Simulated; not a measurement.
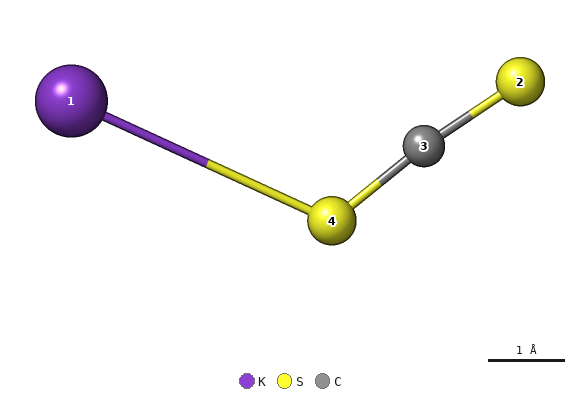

Starting structure of KCS2 (charge +1) (coarse preliminary run). A ball-and-stick model, seen face on.

The calculation used an electronic-structure code, RKS PBE-D4/def2-SVP.

Input
```yaml
crystal:
  periodic: [false, false, false]
  atoms:
    - {symbol: K, position_ang: [-0.047200, -0.047700, -3.557900]}
    - {symbol: S, position_ang: [0.900100, 0.639200, 2.292900]}
    - {symbol: C, position_ang: [0.031900, 0.065400, 1.157200]}
    - {symbol: S, position_ang: [-0.884900, -0.656900, 0.107800]}
basis:
  gaussian: {orbitals: def2-SVP}
total_charge: 1
hamiltonian: {xc: pbe, dispersion: d4}
relax: {f_tol: 0.03, max_steps: 250}
```

Launched with:
```bash
dft run in.yaml --threads 2 --pin off --events-out ev --progress --plain --max-ram 5222MiB
```

Question: What does the optimiser find from here?

Answer: S2 moves most after the best rigid fit: 1.09 Å. Largest moves by element: S 1.09 Å, K 0.98 Å, C 0.33 Å. Some distances before and after: K1–S4 3.809 → 4.061 Å, S2–C3 1.540 → 1.573 Å, C3–S4 1.570 → 1.574 Å. Among the angles between lasting bonds that change: S2–C3–S4 173.5° → 179.5°. Over 13 accepted moves (15 points after the start) the energy falls by 0.082 eV. The largest force component goes from 0.69 to 0.013 eV/Å. The line search rejected the trial steps at points 9, 12 of the run, counted from 0.

Final geometry:

```xyz
4

K     0.4230    0.2946   -2.7751
S     1.1093    0.8051    1.2362
C    -0.1400   -0.0976    0.9208
S    -1.3924   -1.0021    0.6181
```

The end point in the same view:

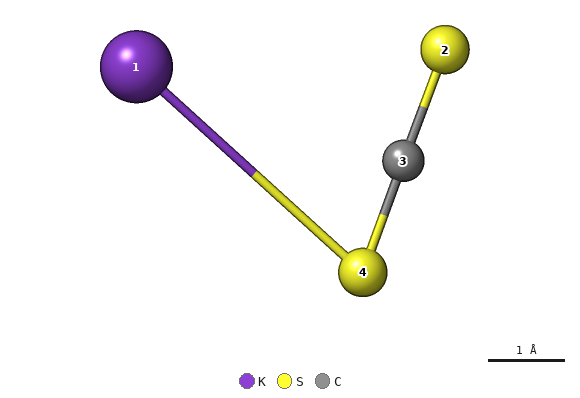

Limits of the set-up: the start holds two separate molecules, 3.8 Å apart at their closest, whose relative position is a soft coordinate.

Time and hardware: the run behind this (4 atoms in its input) took 22 s (wall time) on 2 threads of Arm Neoverse V1. The host was shared with other jobs. The program was a development build.
